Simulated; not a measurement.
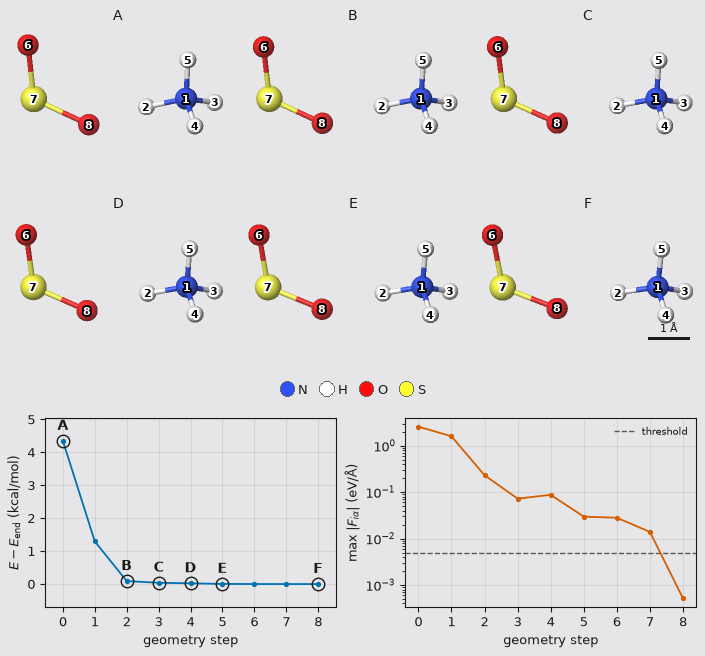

Frames of a relaxation of NH₄SO₂ (charge +1), marked on the history of the run. Style: ball-and-stick. Shown at a tilt.

These are results of an electronic-structure code, RKS PBE0-D4/def2-TZVP, not measurements. Settings: force threshold 0.005 eV/Å; at most 200 steps.

> What happens along the run?

Over 8 geometry steps the energy falls by 4.35 kcal/mol. The largest force component goes from 2.6 to 0.00052 eV/Å. The atom that moves furthest after the best rigid fit is O6 (0.17 Å). By element the largest moves are O 0.17 Å, H 0.10 Å, N 0.04 Å, S 0.03 Å. Among the contacts that change: S7–O8 1.506 → 1.451 Å, O6–S7 1.473 → 1.422 Å, N1–H2 1.079 → 1.050 Å, N1–H3 1.035 → 1.021 Å. The run took 14 s on 4 threads of Arm Neoverse V2, with other jobs on the host. From step 0 to 2: O atoms move most (0.05 Å), energy −4.26 kcal/mol. From step 2 to 3: O6 moves most (0.03 Å), energy −0.05 kcal/mol. From step 3 to 4: O6 moves most (0.03 Å), energy −0.02 kcal/mol. From step 4 to 5: O6 moves most (0.06 Å), energy −0.02 kcal/mol. From step 5 to 8: O6 moves most (0.04 Å), energy 0.00 kcal/mol.

| step | E − E(0), kcal/mol | largest force component, eV/Å |
| --- | --- | --- |
| 0 | 0.00 | 2.5823 |
| 1 | -3.06 | 1.5961 |
| 2 | -4.26 | 0.2314 |
| 3 | -4.31 | 0.0726 |
| 4 | -4.33 | 0.0875 |
| 5 | -4.34 | 0.0297 |
| 6 | -4.35 | 0.0281 |
| 7 | -4.35 | 0.0139 |
| 8 | -4.35 | 0.0005 |
